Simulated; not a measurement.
```yaml
crystal:
  periodic: [false, false, false]
  atoms:
    - {symbol: Li, position_ang: [0.009000, -1.640300, -0.889500]}
    - {symbol: C, position_ang: [0.001000, 0.107500, 0.067200]}
    - {symbol: Se, position_ang: [-0.009200, 1.539200, 0.814100]}
basis:
  gaussian: {orbitals: def2-TZVPP}
total_charge: 1
hamiltonian: {xc: {name: LC-wPBE}}
output: {forces: true}
```

Geometry: atoms displaced at random (about 0.015 Å) from a stationary point of GFN2-xTB.

Work out the structure from the coordinates.

It has 3 atoms: 1 carbon, 1 lithium and 1 selenium (CLiSe(+)). SMILES: `[Li][C+]=[Se]`. All atoms lie on one line. Coordination: 1 C linear.

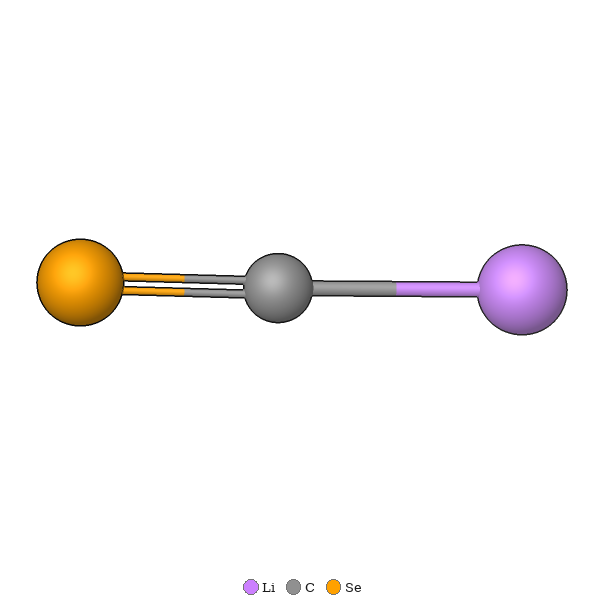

Source: calculation with the program.

The LC-wPBE/def2-TZVPP run behind this (3 atoms in its input) took 0.8 s (wall time) on 4 threads (processor not recorded). The program was a development build.
